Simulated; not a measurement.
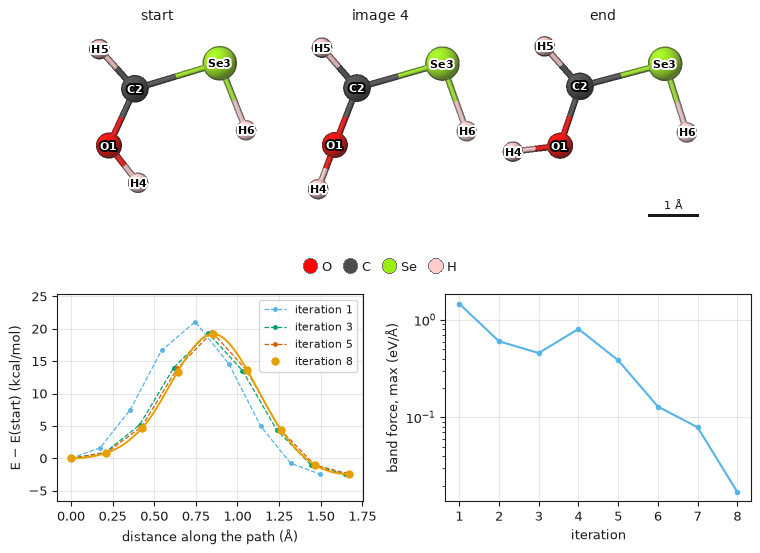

NEB run on CH3OSe (charge +1). Images are numbered from 0 (start) to 8 (end). The plot follows the band through its iterations. The picture is a ball-and-stick view, seen face on.

Computed with an electronic-structure code, RKS PBE0/def2-SVPD.

The input:
```yaml
crystal:
  periodic: [false, false, false]
  atoms:
    - { symbol: O, position_ang: [-0.839167, -0.743096, -0.514912] }
    - { symbol: C, position_ang: [0.296766, -0.170908, -0.545251] }
    - { symbol: Se, position_ang: [1.091829, 0.948269, 0.638876] }
    - { symbol: H, position_ang: [-1.403911, -0.574521, 0.260231] }
    - { symbol: H, position_ang: [0.881698, -0.404107, -1.446782] }
    - { symbol: H, position_ang: [-0.027205, 0.944363, 1.607828] }
total_charge: 1
basis:
  gaussian: { orbitals: def2-SVPD }
hamiltonian:
  xc: pbe0
neb:
  order_check: false
  images: 7
  f_tol: 0.05
  max_iterations: 60
  initial_path: idpp
  final_atoms:
    - { symbol: O, position_ang: [-0.93935577, -0.48928483, -0.00180225] }
    - { symbol: C, position_ang: [0.22106174, -0.10461008, -0.36823287] }
    - { symbol: Se, position_ang: [1.23701815, 1.01218924, 0.61946293] }
    - { symbol: H, position_ang: [-1.38802466, -1.09194277, -0.62159456] }
    - { symbol: H, position_ang: [0.6420049, -0.45483673, -1.32274518] }
    - { symbol: H, position_ang: [0.22730564, 1.12848517, 1.69490194] }
```

Launched with:
```bash
dft run input.yaml --threads 2 --pin off --max-ram 3072MiB --backend cpu --events-out ev --progress --plain --runs-dir out
```

### How did the profile develop, and is the result final?

The run is converged, with reservations. The band converged in 8 iterations. The largest component of the band force went from 1.5 to 0.017 eV/Å. The climbing image converged on the top of the path. Its vibrational analysis gives 2 imaginary modes over 30i cm⁻¹, so it isn't confirmed as a transition state. The first iteration put the highest image at 21.1 kcal/mol. The energy climbs by 19.2 kcal/mol to image 4 and then falls by 21.6 kcal/mol, so the end point sits at −2.4 kcal/mol.

Wall times: PBE0/def2-SVPD vibrational analysis, 51 s; PBE0/def2-SVPD path search (6 atoms), 1.9 min. They ran on 2 threads of AMD EPYC 7B13 (Zen 3). Each time covers all that its run computed. The hosts were shared, so the times are rough. The program was a development build.
